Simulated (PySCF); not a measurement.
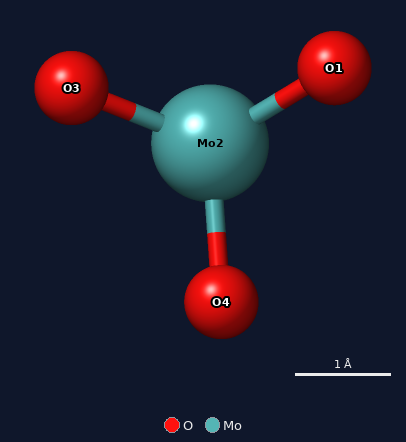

Fig. 1: The input geometry (ball-and-stick view, seen at a tilt; atoms are numbered from 1 in the order of the input). Sticks mark near contacts. Bond lengths as drawn: Mo–O 1.69 Å.

## Single-point calculation, with input and output: MoO$_{3}$

The run: single-point calculation of MoO$_{3}$. Method and program: MP2/def2-TZVP, RHF, core potentials def2-svp (PySCF 2.14.0).

The geometry comes from this level: PBE0-D4/def2-TZVP.

The program's output:
```
PySCF version 2.14.0

[INPUT] num. atoms = 4
[INPUT] num. electrons = 38
[INPUT] charge = 0
[INPUT] spin (= nelec alpha-beta = 2S) = 0
[INPUT] symmetry True subgroup None
[INPUT] Mole.unit = angstrom
[INPUT] Symbol           X                Y                Z      unit          X                Y                Z       unit  Magmom
[INPUT]  1 O     -0.968000000000  -0.149800000000   1.262500000000 AA   -1.829254888579  -0.283080973460   2.385779232263 Bohr   0.0
[INPUT]  2 Mo    -0.138100000000  -0.336500000000  -0.200300000000 AA   -0.260971177802  -0.635892840916  -0.378512142750 Bohr   0.0
[INPUT]  3 O      1.507000000000  -0.607600000000   0.088800000000 AA    2.847817269720  -1.148197593286   0.167807679861 Bohr   0.0
[INPUT]  4 O     -0.345200000000   1.033600000000  -1.171400000000 AA   -0.652333458200   1.953220922350  -2.213625182316 Bohr   0.0

nuclear repulsion = 141.662163850654
point group symmetry = C1
symmetry origin: [0. 0. 0.]
symmetry axis x: [1. 0. 0.]
symmetry axis y: [0. 1. 0.]
symmetry axis z: [0. 0. 1.]
num. orbitals of irrep A = 133
number of shells = 47
number of NR pGTOs = 198
number of NR cGTOs = 133
basis = def2-tzvp
ecp = {'Mo': 'def2-svp'}

******** <class 'pyscf.df.df_jk.DFRHF'> ********
method = DFRHF
initial guess = minao
damping factor = 0.6
level_shift factor = 0.1
DIIS = <class 'pyscf.scf.diis.CDIIS'>
diis_start_cycle = 3
diis_space = 8
diis_damp = 0
SCF conv_tol = 1e-09
SCF conv_tol_grad = None
SCF max_cycles = 100
direct_scf = False
Set gradient conv threshold to 3.16228e-05
Initial guess from minao.
******** <class 'pyscf.df.df.DF'> ********
auxbasis = def2-tzvp-jkfit
init E= -284.927033468889
  HOMO = -0.625990961243132  LUMO = -0.255710223735878  gap/eV = 10.07585
cycle= 1 E= -291.802400843105  delta_E= -6.88  |g|= 1.51  |ddm|= 4.17
  HOMO = -0.520012197176082  LUMO = -0.12362902306598  gap/eV = 10.78614
cycle= 2 E= -292.144458210505  delta_E= -0.342  |g|= 0.385  |ddm|= 0.598
  HOMO = -0.453680238665199  LUMO = 0.0168055430901326  gap/eV = 12.80257
cycle= 3 E= -292.162771351761  delta_E= -0.0183  |g|= 0.148  |ddm|= 0.306
  HOMO = -0.487053367852044  LUMO = 0.0318600088111012  gap/eV = 14.12035
cycle= 4 E= -292.164330766525  delta_E= -0.00156  |g|= 0.163  |ddm|= 0.13
  HOMO = -0.479541264481634  LUMO = 0.0198265052905846  gap/eV = 13.58849
cycle= 5 E= -292.168974507764  delta_E= -0.00464  |g|= 0.0269  |ddm|= 0.079
  HOMO = -0.480734855433283  LUMO = 0.0206914236458928  gap/eV = 13.64450
cycle= 6 E= -292.169689863567  delta_E= -0.000715  |g|= 0.0146  |ddm|= 0.0437
  HOMO = -0.482783151448491  LUMO = 0.0211774105890612  gap/eV = 13.71347
cycle= 7 E= -292.170005287373  delta_E= -0.000315  |g|= 0.00965  |ddm|= 0.0294
  HOMO = -0.480988812346061  LUMO = 0.0225695402503909  gap/eV = 13.70252
cycle= 8 E= -292.170167819599  delta_E= -0.000163  |g|= 0.00351  |ddm|= 0.0272
  HOMO = -0.480612228953232  LUMO = 0.0228783325188537  gap/eV = 13.70068
cycle= 9 E= -292.170197200609  delta_E= -2.94e-05  |g|= 0.00167  |ddm|= 0.0119
  HOMO = -0.480712929502186  LUMO = 0.022847982185489  gap/eV = 13.70259
cycle= 10 E= -292.170203877772  delta_E= -6.68e-06  |g|= 0.000827  |ddm|= 0.00594
  HOMO = -0.480730735992553  LUMO = 0.0229469546310135  gap/eV = 13.70577
cycle= 11 E= -292.170205439413  delta_E= -1.56e-06  |g|= 0.000399  |ddm|= 0.00295
  HOMO = -0.480805344874673  LUMO = 0.0229173460101748  gap/eV = 13.70699
cycle= 12 E= -292.170205781002  delta_E= -3.42e-07  |g|= 0.000151  |ddm|= 0.00145
  HOMO = -0.480822933530972  LUMO = 0.0229139627677952  gap/eV = 13.70738
cycle= 13 E= -292.170205826302  delta_E= -4.53e-08  |g|= 7.51e-05  |ddm|= 0.000457
  HOMO = -0.480826719026943  LUMO = 0.0229128909558582  gap/eV = 13.70745
cycle= 14 E= -292.170205835371  delta_E= -9.07e-09  |g|= 5.26e-05  |ddm|= 0.000186
  HOMO = -0.480827823831864  LUMO = 0.0229118788945293  gap/eV = 13.70746
cycle= 15 E= -292.17020583818  delta_E= -2.81e-09  |g|= 1.53e-05  |ddm|= 0.000106
  HOMO = -0.480829502663111  LUMO = 0.0229111732967908  gap/eV = 13.70748
cycle= 16 E= -292.170205838631  delta_E= -4.52e-10  |g|= 5.2e-06  |ddm|= 4.82e-05
  HOMO = -0.480828587720819  LUMO = -0.0770887975834249  gap/eV = 10.98632
```

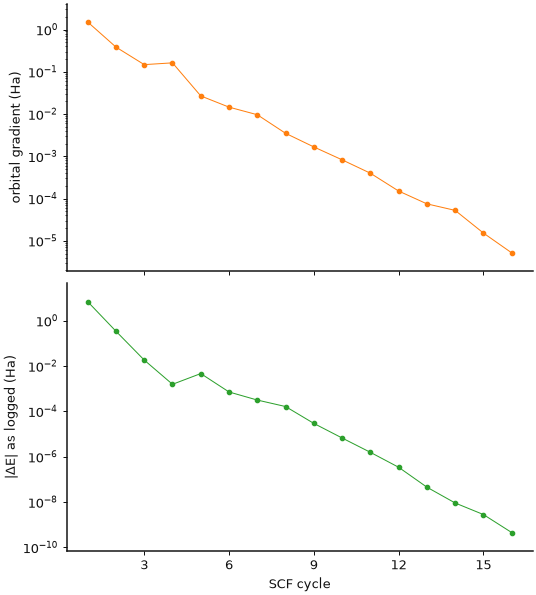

Fig. 2: Convergence of the self-consistent field: orbital gradient and size of the energy change against the SCF cycle. The residual falls almost steadily, with no more than small rises.

```
Extra cycle  E= -292.170205838658  delta_E= -2.65e-11  |g|= 4.19e-06  |ddm|= 7.67e-06
converged SCF energy = -292.170205838658

******** <class 'pyscf.mp.dfmp2.DFRMP2'> ********
nocc = 16, nmo = 130
frozen orbitals 3
E(DFRMP2) = -293.450708141265  E_corr = -1.28050230260731
E(SCS-DFRMP2) = -293.37188123367  E_corr = -1.2016753950123
E_corr(same-spin) = -0.386454655519015
E_corr(oppo-spin) = -0.8940476470883
E(MP2) = -293.450708141
```

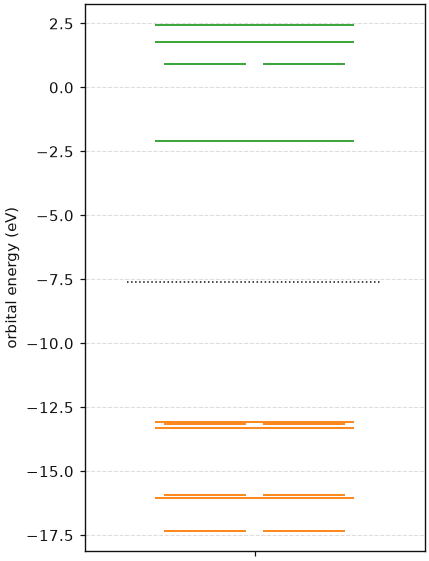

Fig. 3: Orbital energies near the frontier (SCF reference); the dotted line parts filled from empty levels, and levels within 0.02 eV of each other stand side by side. Highest filled −13.08 eV, lowest empty −2.10 eV, 10.98 eV apart.

This output came from the following input.

The input (input.py):
```python
from pyscf import gto, mp

molecule = gto.Mole()
molecule.atom = 'input.xyz'
molecule.max_memory = 1860
molecule.basis = 'def2-tzvp'
molecule.ecp = {'Mo': 'def2-svp'}
molecule.spin = 0
molecule.symmetry = True
molecule.verbose = 4
molecule.build()

mf = molecule.RHF()
mf = mf.density_fit()
mf.damp = 0.6
mf.max_cycle = 100
mf.diis_start_cycle = 3
mf.level_shift = 0.1
mf.kernel()
if not mf.converged:
    mf = mf.newton().run(mf.mo_coeff, mf.mo_occ)

pt = mp.MP2(mf, frozen=3).run()
e_tot = pt.e_tot
print('E(%s) = %.9f' % ('MP2', e_tot))
```

File input.xyz:
```
4
MoO3
O     -0.968000    -0.149800     1.262500
Mo    -0.138100    -0.336500    -0.200300
O      1.507000    -0.607600     0.088800
O     -0.345200     1.033600    -1.171400
```

Launched with:
```bash
OMP_NUM_THREADS=1 python input.py
```

Summary:

- outcome: converged
- total energy: −293.450708 hartree
- SCF energy: −292.170206 hartree
- correlation energy: −1.280502 hartree
- basis functions: 133
- HOMO of the SCF reference: −13.08 eV
- LUMO of the SCF reference: −2.10 eV
- hardware: 1 thread of Arm Neoverse V1, 24 GiB of memory available, shared host
- wall time: 3.3 s
- peak memory: 0.19 GiB

Notes:

Settings noted for this run: tied set to false; damp set to 0.6; shift set to 0.1; symmetry set to true.
